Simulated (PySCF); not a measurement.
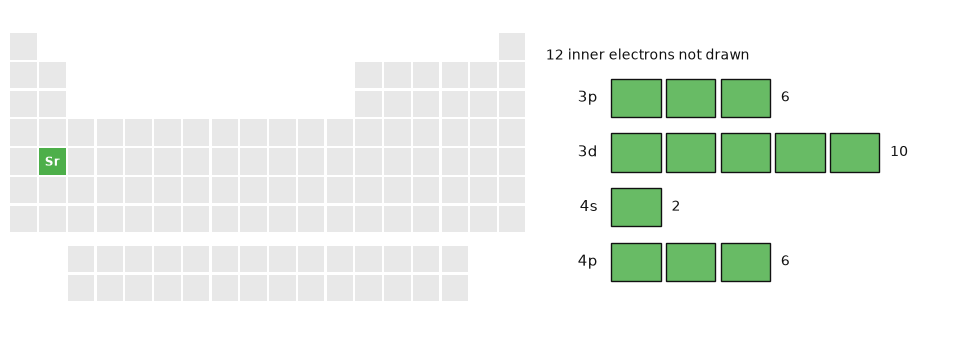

Left, the place of strontium in the periodic table; right, the outer shells of the nominal configuration: a box for each of the 2l + 1 orbitals, shaded by the share of the shell that is filled, with the electron count at the right.

Run report: Sr²⁺, atomic calculation

- system: Sr²⁺, configuration 1s2 2s2 2p6 3s2 3p6 3d10 4s2 4p6, multiplicity 1.
- method: unrestricted PBE, x2c-QZVPPall, spin-free X2C-1e, Gaussian nucleus (PySCF)

## Output (extracts)
```
damping factor = 0
level_shift factor = 0
DIIS = <class 'pyscf.scf.diis.CDIIS'>
diis_start_cycle = 1
diis_space = 10
diis_damp = 0
SCF conv_tol = 1e-09
SCF conv_tol_grad = None
number electrons alpha = 18  beta = 18
XC functionals = PBE
    J. P. Perdew, K. Burke, and M. Ernzerhof.,  Phys. Rev. Lett. 77, 3865 (1996)
    J. P. Perdew, K. Burke, and M. Ernzerhof.,  Phys. Rev. Lett. 78, 1396 (1997)
    J. P. Perdew, K. Burke, and M. Ernzerhof.,  Phys. Rev. Lett. 77, 3865 (1996)
    J. P. Perdew, K. Burke, and M. Ernzerhof.,  Phys. Rev. Lett. 78, 1396 (1997)
cycle= 1 E= -3178.28273840778  delta_E= -0.0197  |g|= 0.054  |ddm|= 0.146
cycle= 2 E= -3178.28285342431  delta_E= -0.000115  |g|= 0.039  |ddm|= 0.0252
cycle= 3 E= -3178.28293697487  delta_E= -8.36e-05  |g|= 0.0019  |ddm|= 0.009
cycle= 4 E= -3178.28293763524  delta_E= -6.6e-07  |g|= 0.000683  |ddm|= 0.00197
cycle= 5 E= -3178.28293772057  delta_E= -8.53e-08  |g|= 2.16e-05  |ddm|= 0.000497
cycle= 6 E= -3178.28293772067  delta_E= -1.05e-10  |g|= 1.25e-07  |ddm|= 1.72e-05
converged SCF energy = -3178.28293772067  <S^2> = -1.7763568e-14  2S+1 = 1
```

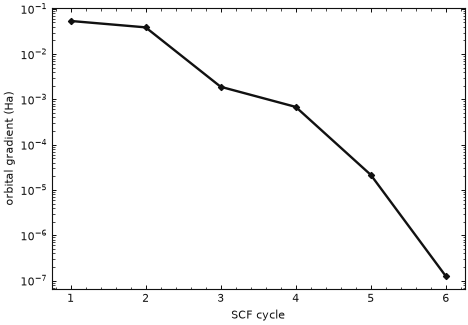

Convergence: orbital gradient against the SCF cycle. The residual falls at every step. It goes from 0.054 to 1.2×10⁻⁷ in 6 steps.

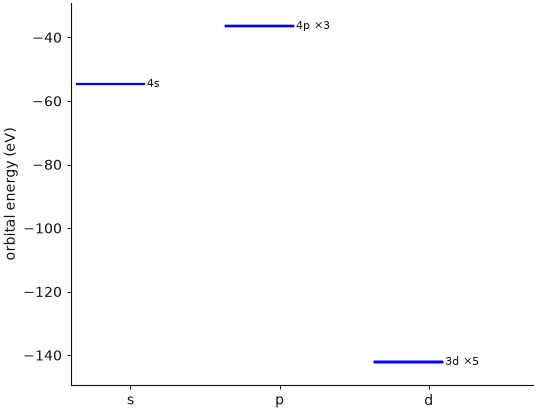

Orbital energies of the mean field, from the top down to −142.0 eV, by angular momentum; ×n counts the orbitals under one label. The highest filled orbital is 4p at −36.5 eV, the lowest empty one s at −13.6 eV.

## The input
```python
from pyscf import gto, scf, dft, mp, cc
import basis_set_exchange as bse
mol = gto.M(atom="Sr 0 0 0", charge=2, spin=0, symmetry="D2h",
            basis=gto.basis.parse(bse.get_basis("x2c-QZVPPall", elements=["Sr"], fmt="nwchem")),
            nucmod="G")
mf = dft.UKS(mol, xc="PBE").sfx2c1e()
mf.irrep_nelec = {'Ag': (6, 6), 'B1g': (1, 1), 'B2g': (1, 1), 'B3g': (1, 1), 'B1u': (3, 3), 'B2u': (3, 3), 'B3u': (3, 3)}
mf.kernel()
```

The script is an equivalent of what the driver set up; the driver started from orbitals of its own, so the log can be shorter than this script's would be, and it computed the properties (radii, ⟨L²⟩, response) afterwards. It held the occupations shell by shell, which the script's counts by irreducible representation don't always enforce.

## Key numbers

- outcome: converged
- total energy: −3178.2829 hartree
- SCF iterations: 6
- hardware: 1 CPU thread, shared host
- CPU time: 1.7 s (integrals apart)
